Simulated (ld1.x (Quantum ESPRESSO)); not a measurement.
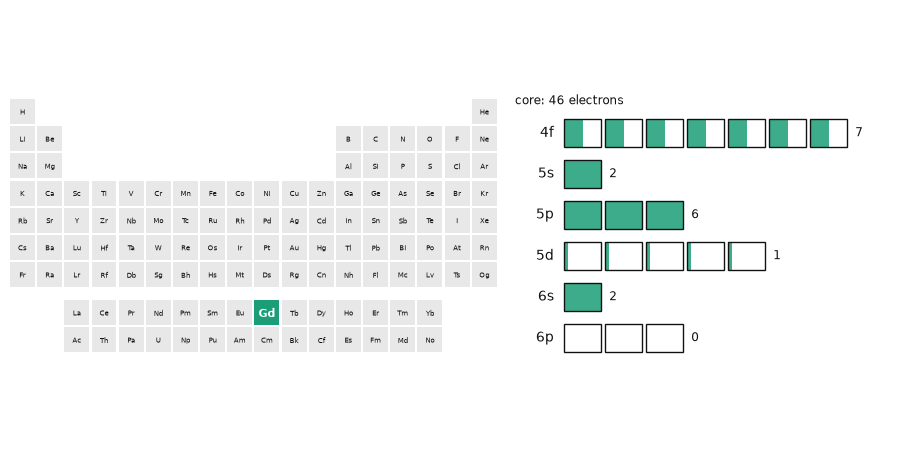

Fig. 1: Left, the place of gadolinium in the periodic table; right, the valence shells of the reference configuration: a box for each of the 2l + 1 orbitals, shaded by the share of the shell that is filled, with the electron count at the right.

## Pseudopotential generation for Gd (part 1 of 2)

Gadolinium (Gd, Z = 64), core [Kr] 4d10, reference valence 4f7 5s2 5p6 5d1 6s2 6p0, valence charge 18. Computed at this level: PAW potential, PBE, scalar-relativistic, made with ld1.x (Quantum ESPRESSO) 7.5.

Results in brief:

- outcome: generated, but the overlap operator is not positive, so unusable
- largest excitation error: -223 meV (all-electron minus pseudo) for 4f6 5s2 5p6 5d1 6s2 6p0, out of 7 test configurations
- lowest eigenvalue of the overlap operator S in a Bessel basis (separate test): -0.18 (p channel); it is negative, so in a basis up to 400 Ry S is not positive definite
- density cutoff estimated by the generator: 578 Ry
- range over which the phases arctan(r u′/u) at the test radius agree within 0.05 rad (a looser test near the poles than one of phase shifts): s: up to about 0.7 Ry; p: up to about 1.3 Ry; d: over the whole range computed; f: over the whole range computed
- hardware: 1 CPU thread, shared host
- wall time: 3.9 s

Remarks:

The s, p and d channels couldn't be tested for ghost states or cutoffs, since the overlap operator isn't positive definite there.

The input:
```
 &input
   title='Gd', zed=64., rel=1, dft='PBE', iswitch=3,
   config='[Xe] 4f7 5d1 6s2 6p0',
   nld=4, rlderiv=2.60, eminld=-6.0, emaxld=5.0, deld=0.02
 /
 &inputp
   pseudotype=3, lpaw=.true., tm=.true., lloc=-1, rcloc=0.90,
   nlcc=.true., new_core_ps=.true.,
   which_augfun='PSQ', rmatch_augfun_nc=.true.,
   file_pseudopw='Gd.UPF', file_wfcaegen='ae.wfc', file_wfcncgen='nc.wfc', file_beta='beta', file_chi='chi', file_wfcusgen='us.wfc'
 /
8
5S  1  0   2.00   0.00  1.80  2.40  0.0
6S  2  0   2.00   0.00  1.80  2.40  0.0
5P  2  1   6.00   0.00  2.05  2.20  0.0
6P  3  1   0.00   0.00  2.05  2.20  0.0
5D  3  2   1.00   0.00  1.70  2.20  0.0
5D  3  2   0.00   4.75  1.70  2.20  0.0
4F  4  3   7.00   0.00  1.00  1.20  0.0
4F  4  3   0.00  -0.20  1.00  1.20  0.0
 &test
   configts(1)='4f7 5s2 5p6 5d1 6s2 6p0'
 /
```

Input of the test run:
```
 &input
   title='Gd', zed=64., rel=1, dft='PBE', iswitch=2,
   config='[Xe] 4f7 5d1 6s2 6p0'
 /
 &test
   file_pseudo='Gd.UPF', nconf=8,
   configts(1)='4f7 5s2 5p6 5d1 6s2 6p0',
   configts(2)='4f7 5s2 5p6 5d1 6s1 6p0',
   configts(3)='4f7 5s2 5p6 5d1 6s0 6p0',
   configts(4)='4f7 5s2 5p6 5d0 6s0 6p0',
   configts(5)='4f7 5s2 5p6 5d1 6s1 6p1',
   configts(6)='4f7 5s2 5p6 5d2 6s1 6p0',
   configts(7)='4f6 5s2 5p6 5d1 6s2 6p0',
   configts(8)='4f7 5s2 5p6 5d1.5 6s1.5 6p0'
 /
```

Command:
```bash
ld1.x < Gd.in > Gd.out
```

Output:
```
     Program LD1 v.7.5
     --------------------------- All-electron run ----------------------------

     Gd
     scalar relativistic calculation

     atomic number is 64.00
     dft =PBE   lsd =0 sic =0 latt =0  beta=0.20 tr2=1.0E-14
     Exchange-correlation= PBE
                           (   1   4   3   4   0   0   0)
     mesh =1263 r(mesh) = 101.10069 a.u. xmin = -7.00 dx = 0.01250
     1 Ry =  13.60569312 eV, c = 137.03599908

     n l     nl                  e(Ry)          e(Ha)          e(eV)
     1 0     1S 1( 2.00)     -3682.6465     -1841.3232    -50104.9578
     2 0     2S 1( 2.00)      -608.0523      -304.0261     -8272.9725
     2 1     2P 1( 6.00)      -541.0631      -270.5315     -7361.5380
     3 0     3S 1( 2.00)      -134.8010       -67.4005     -1834.0609
     3 1     3P 1( 6.00)      -114.0520       -57.0260     -1551.7563
     4 0     4S 1( 2.00)       -27.1531       -13.5766      -369.4372
     4 1     4P 1( 6.00)       -20.3145       -10.1572      -276.3922
     3 2     3D 1(10.00)       -86.6770       -43.3385     -1179.3013
     5 0     5S 1( 2.00)        -3.6558        -1.8279       -49.7402
     5 1     5P 1( 6.00)        -2.0039        -1.0019       -27.2641
     4 2     4D 1(10.00)       -10.8571        -5.4285      -147.7178
     4 3     4F 1( 7.00)        -0.6392        -0.3196        -8.6969
     5 2     5D 1( 1.00)        -0.1862        -0.0931        -2.5327
     6 0     6S 1( 2.00)        -0.3032        -0.1516        -4.1258
     6 1     6P 1( 0.00)        -0.0980        -0.0490        -1.3329

     final scf error:  4.0E-15 reached in  34 iterations

     Etot =  -22542.247590 Ry,  -11271.123795 Ha, -306702.903007 eV

     Ekin =   24207.990307 Ry,   12103.995153 Ha,  329366.487240 eV
     Encl =  -54990.239645 Ry,  -27495.119823 Ha, -748180.325376 eV
     Eh   =    8737.032733 Ry,    4368.516366 Ha,  118873.386168 eV
     Exc  =    -497.030984 Ry,    -248.515492 Ha,   -6762.451039 eV

     normalization and overlap integrals

     s(1S/1S) =  1.000000  <r> =   0.0219  <r2> =    0.0007  r(max) =   0.0140
     s(2S/2S) =  1.000000  <r> =   0.0933  <r2> =    0.0103  r(max) =   0.0794
     s(2P/2P) =  1.000000  <r> =   0.0824  <r2> =    0.0083  r(max) =   0.0642
     s(3S/3S) =  1.000000  <r> =   0.2444  <r2> =    0.0682  r(max) =   0.2239
     s(3P/3P) =  1.000000  <r> =   0.2430  <r2> =    0.0684  r(max) =   0.2212
     s(4S/4S) =  1.000000  <r> =   0.5528  <r2> =    0.3448  r(max) =   0.5174
     s(4P/4P) =  1.000000  <r> =   0.5851  <r2> =    0.3893  r(max) =   0.5372
     s(3D/3D) =  1.000000  <r> =   0.2212  <r2> =    0.0575  r(max) =   0.1811
     s(5S/5S) =  1.000000  <r> =   1.3324  <r2> =    1.9970  r(max) =   1.1956
     s(5P/5P) =  1.000000  <r> =   1.5609  <r2> =    2.7695  r(max) =   1.3547
     s(4D/4D) =  1.000000  <r> =   0.6359  <r2> =    0.4690  r(max) =   0.5577
     s(4F/4F) =  1.000000  <r> =   0.8661  <r2> =    0.9898  r(max) =   0.5647
     s(5D/5D) =  1.000000  <r> =   2.8481  <r2> =   10.0759  r(max) =   1.9467
     s(6S/6S) =  1.000000  <r> =   3.9903  <r2> =   18.1072  r(max) =   3.3741
     s(6P/6P) =  1.000000  <r> =   5.6409  <r2> =   36.7719  r(max) =   4.5545

     ------------------------ End of All-electron run ------------------------

     --------------------- Generating PAW atomic setup --------------------

      Generating local potential from pseudized AE potential:
      Matching radius rcloc =   0.9000

      Local pseudo, rcloc= 0.897 Estimated cut-off energy=    30.75 Ry

      Computing core charge for nlcc:

       r > 0.83 : true rho core
      Core charge pseudized with two Bessel functions
      Integrated core pseudo-charge :  26.15
      Wfc-us  5S rcutus= 2.378  Estimated cut-off energy=    10.04 Ry
      Wfc-us  6S rcutus= 2.378  Estimated cut-off energy=    20.41 Ry
      Wfc-us  5P rcutus= 2.206  Estimated cut-off energy=    17.21 Ry
      Wfc-us  6P rcutus= 2.206  Estimated cut-off energy=    30.24 Ry
      Wfc-us  5D rcutus= 2.206  Estimated cut-off energy=    23.03 Ry
      Wfc-us  5D rcutus= 2.206  Estimated cut-off energy=    43.99 Ry
      Wfc-us  4F rcutus= 1.211  Estimated cut-off energy=   108.04 Ry
      Wfc-us  4F rcutus= 1.211  Estimated cut-off energy=   112.01 Ry

     Required augmentation: PSQ   radius:    2.400000

     Q pseudized with Bessel functions
     Expected ecutrho=     578.3715 due to l1=  3   l2=  3

     Estimated PAW energy = -682.964335 Ryd

     The PAW screened D coefficients
    15.29000    12.01486     0.00000     0.00000     0.00000     0.00000
     0.00000     0.00000
    12.01486     8.71117     0.00000     0.00000     0.00000     0.00000
     0.00000     0.00000
     0.00000     0.00000     3.93333     1.59881     0.00000     0.00000
     0.00000     0.00000
     0.00000     0.00000     1.59881     0.58930     0.00000     0.00000
     0.00000     0.00000
     0.00000     0.00000     0.00000     0.00000     0.45214     1.09068
     0.00000     0.00000
     0.00000     0.00000     0.00000     0.00000     1.09068     1.88086
     0.00000     0.00000
     0.00000     0.00000     0.00000     0.00000     0.00000     0.00000
    -2.01974    -1.08396
     0.00000     0.00000     0.00000     0.00000     0.00000     0.00000
    -1.08396    -0.57770

     The PAW descreened D coefficients (US)
     3.34719     1.21396     0.00000     0.00000     0.00000     0.00000
     0.00000     0.00000
     1.21396    -0.48991     0.00000     0.00000     0.00000     0.00000
     0.00000     0.00000
     0.00000     0.00000     2.46071    -0.29579     0.00000     0.00000
     0.00000     0.00000
     0.00000     0.00000    -0.29579    -0.37738     0.00000     0.00000
     0.00000     0.00000
     0.00000     0.00000     0.00000     0.00000     0.36727     0.97898
     0.00000     0.00000
     0.00000     0.00000     0.00000     0.00000     0.97898     0.83965
     0.00000     0.00000
     0.00000     0.00000     0.00000     0.00000     0.00000     0.00000
    18.11136    10.68584
     0.00000     0.00000     0.00000     0.00000     0.00000     0.00000
    10.68584     6.28845

     ------------------- End of pseudopotential generation -------------------

     --------------------------- All-electron run ----------------------------

     Gd
     scalar relativistic calculation

     atomic number is 64.00
     dft = SLA  PW   PBX  PBC   lsd =0 sic =0 latt =0  beta=0.20 tr2=1.0E-14
     Exchange-correlation=  SLA  PW   PBX  PBC
                           (   1   4   3   4   0   0   0)
     mesh =1263 r(mesh) = 101.10069 a.u. xmin = -7.00 dx = 0.01250
     1 Ry =  13.60569312 eV, c = 137.03599908

     n l     nl                  e(Ry)          e(Ha)          e(eV)
     1 0     1S 1( 2.00)     -3682.6465     -1841.3232    -50104.9578
     2 0     2S 1( 2.00)      -608.0523      -304.0261     -8272.9725
     2 1     2P 1( 6.00)      -541.0631      -270.5315     -7361.5380
     3 0     3S 1( 2.00)      -134.8010       -67.4005     -1834.0609
     3 1     3P 1( 6.00)      -114.0520       -57.0260     -1551.7563
     4 0     4S 1( 2.00)       -27.1531       -13.5766      -369.4372
     4 1     4P 1( 6.00)       -20.3145       -10.1572      -276.3922
     3 2     3D 1(10.00)       -86.6770       -43.3385     -1179.3013
     5 0     5S 1( 2.00)        -3.6558        -1.8279       -49.7402
     5 1     5P 1( 6.00)        -2.0039        -1.0019       -27.2641
     4 2     4D 1(10.00)       -10.8571        -5.4285      -147.7178
     4 3     4F 1( 7.00)        -0.6392        -0.3196        -8.6969
     5 2     5D 1( 1.00)        -0.1862        -0.0931        -2.5327
     6 0     6S 1( 2.00)        -0.3032        -0.1516        -4.1258
     6 1     6P 1( 0.00)        -0.0980        -0.0490        -1.3329

     final scf error:  4.0E-15 reached in  34 iterations

     Etot =  -22542.247590 Ry,  -11271.123795 Ha, -306702.903007 eV

     Ekin =   24207.990307 Ry,   12103.995153 Ha,  329366.487240 eV
     Encl =  -54990.239645 Ry,  -27495.119823 Ha, -748180.325376 eV
     Eh   =    8737.032733 Ry,    4368.516366 Ha,  118873.386168 eV
     Exc  =    -497.030984 Ry,    -248.515492 Ha,   -6762.451039 eV

     normalization and overlap integrals

     s(1S/1S) =  1.000000  <r> =   0.0219  <r2> =    0.0007  r(max) =   0.0140
     s(2S/2S) =  1.000000  <r> =   0.0933  <r2> =    0.0103  r(max) =   0.0794
     s(2P/2P) =  1.000000  <r> =   0.0824  <r2> =    0.0083  r(max) =   0.0642
     s(3S/3S) =  1.000000  <r> =   0.2444  <r2> =    0.0682  r(max) =   0.2239
     s(3P/3P) =  1.000000  <r> =   0.2430  <r2> =    0.0684  r(max) =   0.2212
     s(4S/4S) =  1.000000  <r> =   0.5528  <r2> =    0.3448  r(max) =   0.5174
     s(4P/4P) =  1.000000  <r> =   0.5851  <r2> =    0.3893  r(max) =   0.5372
     s(3D/3D) =  1.000000  <r> =   0.2212  <r2> =    0.0575  r(max) =   0.1811
     s(5S/5S) =  1.000000  <r> =   1.3324  <r2> =    1.9970  r(max) =   1.1956
     s(5P/5P) =  1.000000  <r> =   1.5609  <r2> =    2.7695  r(max) =   1.3547
     s(4D/4D) =  1.000000  <r> =   0.6359  <r2> =    0.4690  r(max) =   0.5577
     s(4F/4F) =  1.000000  <r> =   0.8661  <r2> =    0.9898  r(max) =   0.5647
     s(5D/5D) =  1.000000  <r> =   2.8481  <r2> =   10.0759  r(max) =   1.9467
     s(6S/6S) =  1.000000  <r> =   3.9903  <r2> =   18.1072  r(max) =   3.3741
     s(6P/6P) =  1.000000  <r> =   5.6409  <r2> =   36.7719  r(max) =   4.5545

     ------------------------ End of All-electron run ------------------------

     Computing logarithmic derivative in   2.61140
     Computing logarithmic derivative in   2.61140
     Computing the partial wave expansion
     R is outside the sphere for l=    0 j= 0.00
     R is outside the sphere for l=    0 j= 0.00
     R is outside the sphere for l=    1 j= 0.00
     R is outside the sphere for l=    1 j= 0.00
     R is outside the sphere for l=    2 j= 0.00
     R is outside the sphere for l=    2 j= 0.00
     R is outside the sphere for l=    3 j= 0.00
     R is outside the sphere for l=    3 j= 0.00

     ---------------------- Testing the pseudopotential ----------------------

     Gd
     scalar relativistic calculation

     atomic number is 64.00   valence charge is 18.00
     dft = SLA  PW   PBX  PBC   lsd =0 sic =0 latt =0  beta=0.20 tr2=1.0E-14
     mesh =1263 r(mesh) = 101.10069 xmin = -7.00 dx = 0.01250

     n l     nl             e AE (Ry)        e PS (Ry)    De AE-PS (Ry)
     4 3     4F   1( 7.00)       -0.63921       -0.63918       -0.00002
     1 0     5S   1( 2.00)       -3.65584       -3.65583       -0.00001
     2 1     5P   1( 6.00)       -2.00387       -2.00387       -0.00001
     3 2     5D   1( 1.00)       -0.18615       -0.18615       -0.00000
     2 0     6S   1( 2.00)       -0.30324       -0.30324       -0.00000
     3 1     6P   1( 0.00)       -0.09796       -0.09796       -0.00000

     eps = 2.8E-15  iter =  6

     Etot =  -22542.247590 Ry,  -11271.123795 Ha, -306702.903007 eV
     Etotps =  -682.964322 Ry,    -341.482161 Ha,   -9292.202983 eV

     Ekin =     422.632913 Ry,     211.316457 Ha,    5750.213718 eV
     Encl =    -811.987317 Ry,    -405.993658 Ha,  -11047.650253 eV
     Ehrt =     203.421151 Ry,     101.710576 Ha,    2767.685759 eV
     Ecxc =    -497.031070 Ry,    -248.515535 Ha,   -6762.452207 eV
     (Ecc =     -96.321754 Ry,     -48.160877 Ha,   -1310.524231 eV)

     ---------------------- End of pseudopotential test ----------------------
```

Output of the test run (extracts):
```
     ---------------------- Testing the pseudopotential ----------------------

     Gd
     scalar relativistic calculation

     atomic number is 64.00   valence charge is 18.00
     dft =SLA  PW   PBX  PBC   lsd =0 sic =0 latt =0  beta=0.20 tr2=1.0E-14
     mesh =1263 r(mesh) = 101.10069 xmin = -7.00 dx = 0.01250

     n l     nl             e AE (Ry)        e PS (Ry)    De AE-PS (Ry)
     4 3     4F   1( 7.00)       -0.63921       -0.63918       -0.00002
     1 0     5S   1( 2.00)       -3.65584       -3.65583       -0.00001
     2 1     5P   1( 6.00)       -2.00387       -2.00387       -0.00001
     3 2     5D   1( 1.00)       -0.18615       -0.18615       -0.00000
     2 0     6S   1( 2.00)       -0.30324       -0.30324       -0.00000
     3 1     6P   1( 0.00)       -0.09796       -0.09796       -0.00000

     eps = 2.8E-15  iter =  6

     Etot =  -22542.247590 Ry,  -11271.123795 Ha, -306702.903008 eV
     Etotps =  -682.964322 Ry,    -341.482161 Ha,   -9292.202983 eV

     Ekin =     422.632913 Ry,     211.316456 Ha,    5750.213718 eV
     Encl =    -811.987317 Ry,    -405.993658 Ha,  -11047.650253 eV
     Ehrt =     203.421151 Ry,     101.710576 Ha,    2767.685759 eV
     Ecxc =    -497.031070 Ry,    -248.515535 Ha,   -6762.452207 eV
     (Ecc =     -96.321754 Ry,     -48.160877 Ha,   -1310.524231 eV)

     ---------------------- End of pseudopotential test ----------------------

     ---------------------- Testing the pseudopotential ----------------------

     Gd
     scalar relativistic calculation

     atomic number is 64.00   valence charge is 18.00
     dft =SLA  PW   PBX  PBC   lsd =0 sic =0 latt =0  beta=0.20 tr2=1.0E-14
     mesh =1263 r(mesh) = 101.10069 xmin = -7.00 dx = 0.01250

     n l     nl             e AE (Ry)        e PS (Ry)    De AE-PS (Ry)
     4 3     4F   1( 7.00)       -1.10470       -1.10472        0.00002
     1 0     5S   1( 2.00)       -4.12176       -4.12208        0.00032
     2 1     5P   1( 6.00)       -2.46922       -2.46952        0.00030
     3 2     5D   1( 1.00)       -0.61762       -0.61777        0.00015
     2 0     6S   1( 1.00)       -0.68174       -0.68179        0.00005
     3 1     6P   1( 0.00)       -0.42135       -0.42139        0.00004

     eps = 5.9E-15  iter = 16

     Etot =  -22541.759205 Ry,  -11270.879602 Ha, -306696.258189 eV
     Etotps =  -682.475766 Ry,    -341.237883 Ha,   -9285.555843 eV
     dEtot_ae =       0.488385 Ry
     dEtot_ps =       0.488556 Ry,   Delta E=      -0.000171 Ry

     Ekin =     422.197892 Ry,     211.098946 Ha,    5744.294950 eV
     Encl =    -803.284708 Ry,    -401.642354 Ha,  -10929.245224 eV
     Ehrt =     195.349615 Ry,      97.674807 Ha,    2657.866908 eV
     Ecxc =    -496.738565 Ry,    -248.369282 Ha,   -6758.472477 eV
     (Ecc =     -96.321754 Ry,     -48.160877 Ha,   -1310.524231 eV)

     ---------------------- End of pseudopotential test ----------------------

     ---------------------- Testing the pseudopotential ----------------------

     Gd
     scalar relativistic calculation

     atomic number is 64.00   valence charge is 18.00
     dft =SLA  PW   PBX  PBC   lsd =0 sic =0 latt =0  beta=0.20 tr2=1.0E-14
     mesh =1263 r(mesh) = 101.10069 xmin = -7.00 dx = 0.01250

     n l     nl             e AE (Ry)        e PS (Ry)    De AE-PS (Ry)
     4 3     4F   1( 7.00)       -1.65115       -1.65036       -0.00078
     1 0     5S   1( 2.00)       -4.66838       -4.66820       -0.00018
     2 1     5P   1( 6.00)       -3.01217       -3.01206       -0.00011
     3 2     5D   1( 1.00)       -1.11556       -1.11552       -0.00005
     2 0     6S   1( 0.00)       -1.10492       -1.10463       -0.00028
     3 1     6P   1( 0.00)       -0.78877       -0.78857       -0.00020

     eps = 4.7E-15  iter = 19

     Etot =  -22540.869868 Ry,  -11270.434934 Ha, -306684.158152 eV
     Etotps =  -681.586247 Ry,    -340.793124 Ha,   -9273.453315 eV
     dEtot_ae =       1.377721 Ry
     dEtot_ps =       1.378075 Ry,   Delta E=      -0.000354 Ry

     Ekin =     421.289263 Ry,     210.644632 Ha,    5731.932432 eV
     Encl =    -792.837099 Ry,    -396.418550 Ha,  -10787.098269 eV
     Ehrt =     186.387452 Ry,      93.193726 Ha,    2535.930472 eV
     Ecxc =    -496.425863 Ry,    -248.212931 Ha,   -6754.217950 eV
     (Ecc =     -96.321754 Ry,     -48.160877 Ha,   -1310.524231 eV)

     ---------------------- End of pseudopotential test ----------------------

     ---------------------- Testing the pseudopotential ----------------------

     Gd
     scalar relativistic calculation

     atomic number is 64.00   valence charge is 18.00
     dft =SLA  PW   PBX  PBC   lsd =0 sic =0 latt =0  beta=0.20 tr2=1.0E-14
     mesh =1263 r(mesh) = 101.10069 xmin = -7.00 dx = 0.01250

     n l     nl             e AE (Ry)        e PS (Ry)    De AE-PS (Ry)
     4 3     4F   1( 7.00)       -2.47659       -2.47807        0.00148
     1 0     5S   1( 2.00)       -5.48891       -5.48951        0.00061
     2 1     5P   1( 6.00)       -3.81042       -3.81077        0.00035
     3 2     5D   1( 0.00)       -1.81445       -1.81493        0.00048
     2 0     6S   1( 0.00)       -1.65594       -1.65414       -0.00180
     3 1     6P   1( 0.00)       -1.26012       -1.25870       -0.00142

     eps = 4.0E-15  iter = 16

     Etot =  -22539.411998 Ry,  -11269.705999 Ha, -306664.322822 eV
     Etotps =  -680.127994 Ry,    -340.063997 Ha,   -9253.612772 eV
     dEtot_ae =       2.835591 Ry
     dEtot_ps =       2.836328 Ry,   Delta E=      -0.000737 Ry

     Ekin =     419.467961 Ry,     209.733980 Ha,    5707.152346 eV
     Encl =    -777.436085 Ry,    -388.718042 Ha,  -10577.556795 eV
     Ehrt =     173.602202 Ry,      86.801101 Ha,    2361.978286 eV
     Ecxc =    -495.762072 Ry,    -247.881036 Ha,   -6745.186609 eV
     (Ecc =     -96.321754 Ry,     -48.160877 Ha,   -1310.524231 eV)

     ---------------------- End of pseudopotential test ----------------------
```

(Continued in part 2.)
